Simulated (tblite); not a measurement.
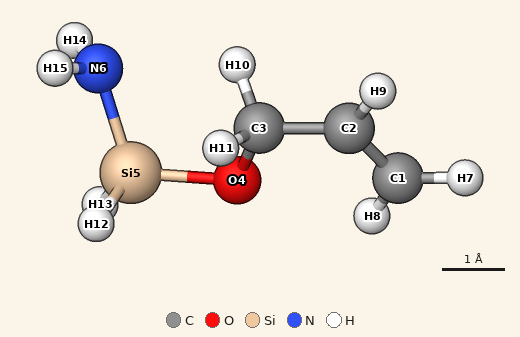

Figure 1. The structure as given in the input (ball-and-stick view, seen at a tilt; atoms are numbered from 1 in the order of the input). Bond lengths as drawn: C–C 1.36 to 1.47 Å, C–H 1.08 to 1.12 Å, C–O 1.41 Å, H–N 1.04 to 1.05 Å, H–Si 1.47 to 1.48 Å, N–Si 1.78 Å and O–Si 1.73 Å.

Geometry relaxation of C3H9NOSi

- system: C3H9NOSi, SMILES C=CCO[SiH2]N
- method: GFN2-xTB geometry optimisation, gas phase (tblite 0.8.0)

It belongs to a series of runs on one base structure; here: constitutional isomer.

### Input file
```
{"job": {"kind": "relax", "xc": "GFN2-xTB", "basis": "xTB"}, "charge": 0, "multiplicity": 1}
C      2.712600    -0.104800    -0.740800
C      1.927000     0.687700     0.028000
C      0.497100     0.378100     0.144600
O      0.134400    -0.730100    -0.640500
Si    -1.561900    -0.957000    -0.398600
N     -2.394500     0.613500    -0.328300
H      3.781600     0.138100    -0.811600
H      2.291700    -0.939200    -1.281800
H      2.393300     1.522800     0.577100
H     -0.131900     1.229000    -0.221000
H      0.145000     0.139800     1.165500
H     -1.692600    -1.605900     0.928100
H     -2.173500    -1.820600    -1.412400
H     -3.029800     0.791100    -1.129800
H     -2.902900     0.665400     0.593900
```

The first line tells a small driver script what to run in tblite; the rest is the geometry in Å.

Launched with:
```bash
OMP_NUM_THREADS=1 python <driver script> task.json out
```

### Log
```
step      E/eV     max force
  0    -536.81438    2.626
  1    -537.04027    1.723
  2    -537.16363    1.120
  3    -537.23168    0.957
  4    -537.28826    0.603
  5    -537.31841    0.583
  6    -537.36880    0.486
  7    -537.38901    0.340
  8    -537.40176    0.269
  9    -537.41041    0.312
 10    -537.42007    0.311
 11    -537.43109    0.272
 12    -537.44265    0.275
 13    -537.45204    0.237
 14    -537.45946    0.224
 15    -537.46630    0.195
 16    -537.47095    0.171
 17    -537.47420    0.146
 18    -537.47730    0.152
 19    -537.48086    0.197
 20    -537.48571    0.193
 21    -537.49162    0.232
 22    -537.49835    0.250
 23    -537.50605    0.257
 24    -537.51449    0.291
 25    -537.52181    0.237
 26    -537.52709    0.211
 27    -537.53087    0.182
 28    -537.53378    0.146
 29    -537.53675    0.126
 30    -537.53964    0.117
 31    -537.54189    0.152
 32    -537.54342    0.253
 33    -537.54592    0.142
 34    -537.55053    0.255
 35    -537.55553    0.356
 36    -537.56123    0.294
 37    -537.56557    0.161
 38    -537.56942    0.221
 39    -537.57267    0.219
 40    -537.57636    0.249
 41    -537.57973    0.158
 42    -537.58291    0.147
 43    -537.58533    0.156
 44    -537.59166    0.229
 45    -537.59721    0.371
 46    -537.60152    0.243
 47    -537.60767    0.137
 48    -537.61131    0.145
 49    -537.61401    0.125
 50    -537.61692    0.121
 51    -537.61937    0.121
 52    -537.62143    0.109
 53    -537.62311    0.095
 54    -537.62463    0.100
 55    -537.62602    0.095
 56    -537.62712    0.110
 57    -537.62802    0.063
 58    -537.62872    0.066
 59    -537.62938    0.073
 60    -537.63007    0.094
 61    -537.63124    0.085
 62    -537.63237    0.072
 63    -537.63333    0.078
 64    -537.63410    0.072
 65    -537.63497    0.097
 66    -537.63571    0.065
 67    -537.63628    0.047
 68    -537.63652    0.040
 69    -537.63672    0.035
 70    -537.63700    0.037
 71    -537.63732    0.040
 72    -537.63758    0.047
 73    -537.63779    0.047
 74    -537.63799    0.043
 75    -537.63820    0.033
 76    -537.63839    0.034
 77    -537.63855    0.037
 78    -537.63866    0.037
 79    -537.63880    0.038
 80    -537.63900    0.038
 81    -537.63921    0.034
 82    -537.63936    0.023
 83    -537.63943    0.019
 84    -537.63949    0.018
 85    -537.63956    0.023
 86    -537.63965    0.027
 87    -537.63974    0.037
 88    -537.63983    0.037
 89    -537.63992    0.025
 90    -537.63999    0.015
 91    -537.64003    0.015
 92    -537.64006    0.017
 93    -537.64008    0.018
 94    -537.64012    0.017
 95    -537.64017    0.020
 96    -537.64021    0.018
 97    -537.64024    0.015
 98    -537.64027    0.012
 99    -537.64030    0.013
100    -537.64034    0.012
101    -537.64036    0.011
102    -537.64037    0.009
```

### Trajectory as extended XYZ (Å, eV, eV/Å), 7 of the 103 frames kept, from step=0 to step=102
```
15
Properties=species:S:1:pos:R:3:forces:R:3 step=0 energy=-536.81438
C     2.7126   -0.1048   -0.7408   -0.1770   1.4520   1.0540
C     1.9270    0.6877    0.0280    2.0190  -1.1190  -0.8700
C     0.4971    0.3781    0.1446   -0.9830   0.5500  -0.0170
O     0.1344   -0.7301   -0.6405   -2.6110  -0.2610   0.0910
Si   -1.5619   -0.9570   -0.3986    0.8910  -0.0400  -0.2970
N    -2.3945    0.6135   -0.3283   -0.6430  -0.9420   0.5680
H     3.7816    0.1381   -0.8116   -0.6510  -0.3860  -0.1590
H     2.2917   -0.9392   -1.2818    0.2400   0.1920   0.1030
H     2.3933    1.5228    0.5771   -0.6820  -0.4720  -0.2710
H    -0.1319    1.2290   -0.2210    0.5620  -0.0860   0.4470
H     0.1450    0.1398    1.1655    0.5650   0.4960   0.0930
H    -1.6926   -1.6059    0.9281    0.0480   0.2010  -0.1960
H    -2.1735   -1.8206   -1.4124    0.4690   0.1960  -0.0180
H    -3.0298    0.7911   -1.1298    0.5110  -0.0670   1.0880
H    -2.9029    0.6654    0.5939    0.4420   0.2870  -1.6180
15
Properties=species:S:1:pos:R:3:forces:R:3 step=17 energy=-537.47420
C     2.7516   -0.1276   -0.7793    0.0020  -0.0510   0.0060
C     1.9532    0.6135   -0.0365    0.0880   0.0380  -0.0110
C     0.4832    0.4394    0.1621    0.1370   0.0100   0.0150
O    -0.0694   -0.6114   -0.5763   -0.0380   0.0530   0.1220
Si   -1.6333   -1.0091   -0.3481   -0.0550   0.0080  -0.0120
N    -2.5693    0.4423   -0.2888    0.0500   0.0160  -0.0180
H     3.8076    0.0781   -0.8341   -0.0160  -0.0120  -0.0470
H     2.3890   -0.9665   -1.3463   -0.0730  -0.0030   0.0060
H     2.3519    1.4489    0.5233    0.0180   0.0570   0.0420
H    -0.0303    1.3769   -0.1055    0.0400  -0.0530   0.0400
H     0.3052    0.2731    1.2367    0.0080   0.0430  -0.0280
H    -1.8284   -1.6809    0.9427    0.0030   0.0610  -0.0260
H    -1.8618   -1.8367   -1.5141   -0.0410  -0.0210  -0.0620
H    -3.0212    0.8083   -1.1077   -0.0340  -0.0300  -0.0260
H    -3.0323    0.7598    0.5446   -0.0880  -0.1160   0.0000
15
Properties=species:S:1:pos:R:3:forces:R:3 step=34 energy=-537.55053
C     2.7296   -0.1882   -0.8296   -0.0290   0.0220   0.0090
C     2.0506    0.6181   -0.0352   -0.0100   0.0060  -0.0200
C     0.5865    0.5296    0.2784    0.0260   0.0350   0.0070
O    -0.0662   -0.4972   -0.4055   -0.0070   0.0400   0.0370
Si   -1.6249   -0.9393   -0.3318    0.0530   0.0070   0.0600
N    -2.6965    0.4206   -0.3083   -0.1570   0.0180   0.2000
H     3.7848   -0.0465   -1.0024   -0.0640  -0.0410   0.0040
H     2.2559   -1.0135   -1.3373   -0.0100   0.0800   0.0540
H     2.5324    1.4451    0.4754    0.0200  -0.0570  -0.0530
H     0.1127    1.4894    0.0229    0.0030  -0.0040   0.0190
H     0.4806    0.4055    1.3678   -0.0600  -0.0720  -0.0400
H    -1.9588   -1.6678    0.8960    0.1010   0.0070   0.0320
H    -1.6842   -1.7317   -1.5429   -0.0050  -0.1010  -0.0970
H    -3.0855    0.7583   -1.1724    0.0580   0.0510  -0.0650
H    -3.4215    0.4256    0.3972    0.0780   0.0100  -0.1460
15
Properties=species:S:1:pos:R:3:forces:R:3 step=51 energy=-537.61937
C     2.6256   -0.2285   -0.8461   -0.0190   0.0310  -0.0550
C     2.0524    0.6361   -0.0318    0.0440   0.0210  -0.0620
C     0.5958    0.6066    0.3164   -0.0150  -0.0350   0.0020
O    -0.0958   -0.3019   -0.4806   -0.0160  -0.0100  -0.0280
Si   -1.5812   -0.9143   -0.3086    0.0250  -0.0280   0.0860
N    -2.7573    0.3536   -0.2875   -0.0840  -0.0320   0.0050
H     3.6748   -0.2019   -1.0851   -0.0160   0.0350   0.0320
H     2.0316   -0.9907   -1.3199    0.0350  -0.0560   0.0000
H     2.6052    1.4315    0.4459    0.0650   0.0050   0.0560
H     0.1611    1.6086    0.2012    0.0060   0.0270  -0.0260
H     0.4965    0.3341    1.3768   -0.0330  -0.0010   0.0420
H    -1.7580   -1.6131    0.9685   -0.0480   0.0820  -0.0040
H    -1.5398   -1.8157   -1.4525   -0.0530  -0.0020  -0.0570
H    -2.8383    0.9415   -1.1057    0.0240  -0.0270   0.0970
H    -3.6770    0.1621    0.0815    0.0840  -0.0100  -0.0870
15
Properties=species:S:1:pos:R:3:forces:R:3 step=68 energy=-537.63652
C     2.6307   -0.2236   -0.8688   -0.0010  -0.0080  -0.0020
C     2.0554    0.6201   -0.0345    0.0110   0.0040  -0.0020
C     0.5961    0.6067    0.3104   -0.0020   0.0130  -0.0130
O    -0.1125   -0.2887   -0.4862    0.0110  -0.0160   0.0020
Si   -1.5872   -0.9173   -0.2803    0.0190  -0.0070   0.0240
N    -2.7897    0.3233   -0.2642    0.0220  -0.0010  -0.0010
H     3.6826   -0.1820   -1.0915    0.0080   0.0120   0.0030
H     2.0556   -0.9890   -1.3603   -0.0110  -0.0040  -0.0070
H     2.6194    1.3974    0.4635    0.0080  -0.0050   0.0270
H     0.1878    1.6189    0.1816   -0.0250   0.0220  -0.0020
H     0.4780    0.3463    1.3730    0.0200   0.0070  -0.0110
H    -1.7579   -1.5583    1.0259   -0.0080  -0.0100  -0.0210
H    -1.5553   -1.8290   -1.4189   -0.0250  -0.0200  -0.0010
H    -2.7635    1.0300   -0.9837    0.0090  -0.0030   0.0040
H    -3.7437    0.0532   -0.0937   -0.0370   0.0150   0.0000
15
Properties=species:S:1:pos:R:3:forces:R:3 step=85 energy=-537.63956
C     2.6472   -0.2044   -0.8702   -0.0100   0.0050  -0.0020
C     2.0459    0.6199   -0.0347    0.0090  -0.0040   0.0060
C     0.5814    0.5940    0.2853   -0.0010  -0.0040  -0.0010
O    -0.1088   -0.3377   -0.4878    0.0000  -0.0080  -0.0040
Si   -1.5953   -0.9400   -0.2732   -0.0040   0.0030   0.0160
N    -2.7621    0.3347   -0.2482   -0.0100   0.0090   0.0000
H     3.7058   -0.1535   -1.0597   -0.0120   0.0080  -0.0080
H     2.0893   -0.9604   -1.3954   -0.0040  -0.0040   0.0050
H     2.5943    1.3864    0.4975    0.0040  -0.0080   0.0050
H     0.1585    1.5964    0.1233   -0.0100  -0.0010  -0.0090
H     0.4583    0.3649    1.3540    0.0000   0.0060   0.0050
H    -1.7741   -1.5853    1.0298   -0.0010   0.0090  -0.0120
H    -1.6080   -1.8559   -1.4087    0.0130  -0.0050  -0.0060
H    -2.7094    1.0444   -0.9636    0.0030  -0.0060   0.0090
H    -3.7273    0.1044   -0.0761    0.0220   0.0000  -0.0060
15
Properties=species:S:1:pos:R:3:forces:R:3 step=102 energy=-537.64037
C     2.6383   -0.1961   -0.8780   -0.0030  -0.0020   0.0040
C     2.0434    0.6170   -0.0272   -0.0010   0.0040   0.0000
C     0.5776    0.5916    0.2869   -0.0020   0.0010   0.0030
O    -0.1016   -0.3590   -0.4724   -0.0030   0.0030  -0.0010
Si   -1.5936   -0.9500   -0.2683   -0.0010   0.0000   0.0060
N    -2.7487    0.3351   -0.2482    0.0040   0.0030   0.0080
H     3.6954   -0.1451   -1.0742   -0.0060   0.0000   0.0000
H     2.0738   -0.9445   -1.4070    0.0040   0.0010  -0.0070
H     2.5943    1.3742    0.5152    0.0030   0.0010   0.0000
H     0.1510    1.5882    0.0989   -0.0020   0.0000  -0.0030
H     0.4461    0.3868    1.3593    0.0060  -0.0050   0.0040
H    -1.7880   -1.5928    1.0328   -0.0030   0.0000   0.0000
H    -1.5975   -1.8666   -1.4037   -0.0010  -0.0020  -0.0010
H    -2.6770    1.0554   -0.9506   -0.0010  -0.0020  -0.0070
H    -3.7180    0.1140   -0.0910    0.0060  -0.0010  -0.0060
```

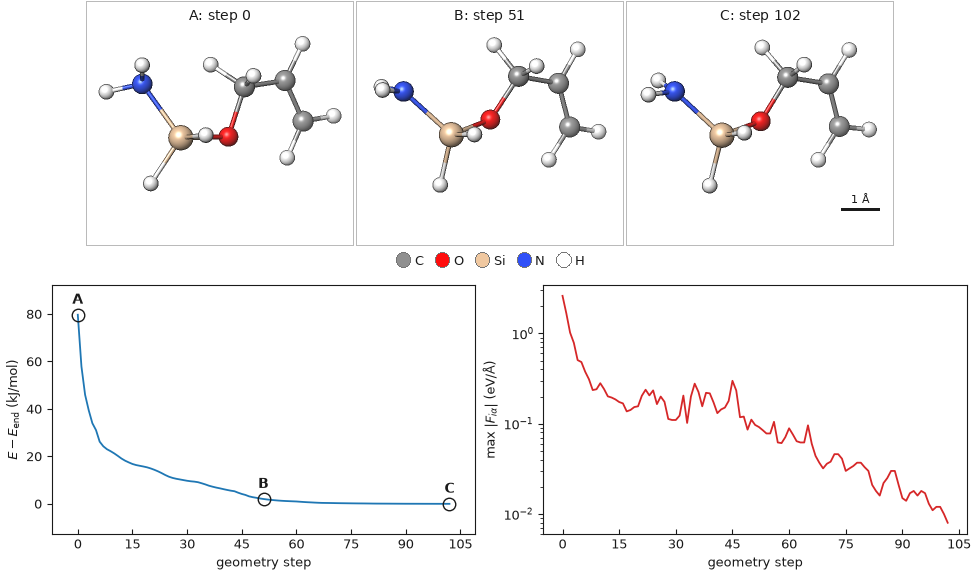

Figure 2. Frames of the relaxation (ball-and-stick view, seen at a tilt) above the curves, on which the letters mark them (steps are counted from 0).

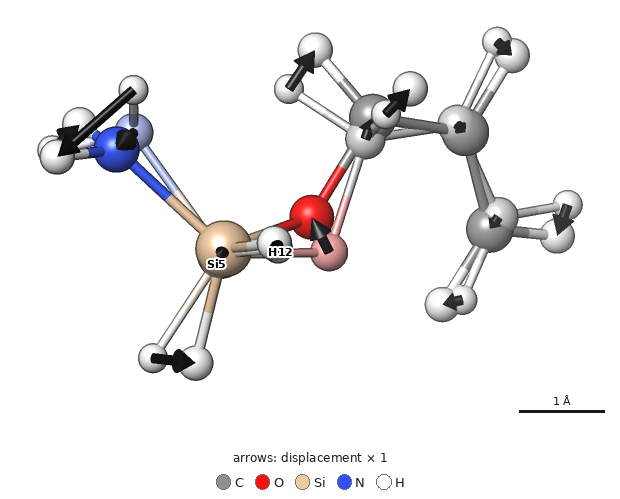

Figure 3. Start (faint) and end (solid) with the displacements as black arrows, at true length (ball-and-stick view, seen at a tilt). The two geometries are laid on each other by the best rigid fit. Over 102 geometry steps the energy falls by 79.7 kJ/mol. Largest force component: 2.6 eV/Å at the start, 0.008 eV/Å at the end. H15 moves most after the best rigid fit: 1.21 Å. By element the largest moves are H 1.21 Å, O 0.47 Å, N 0.46 Å, C 0.27 Å, Si 0.13 Å. Among the contacts that change: O4–Si5 1.728 → 1.618 Å, Si5–N6 1.779 → 1.728 Å, N6–H15 1.054 → 1.007 Å, C1–C2 1.355 → 1.319 Å. Among the angles that change: C3–O4–Si5 106.2° → 129.1°, O4–Si5–H13 113.0° → 97.7°, Si5–N6–H15 107.7° → 118.8°. (Atoms are counted from 1 in the order of the input.)

### Results in brief

```json
{"quantity": "outcome", "value": "converged"}
{"quantity": "total energy", "value": "−537.6404 eV"}
{"quantity": "hardware", "value": "1 CPU thread, shared host"}
{"quantity": "wall time", "value": "0.55 s"}
{"quantity": "peak memory", "value": "0.17 GiB"}
```

Hardware used: one thread of Arm Neoverse V1. The machine was shared with other jobs.
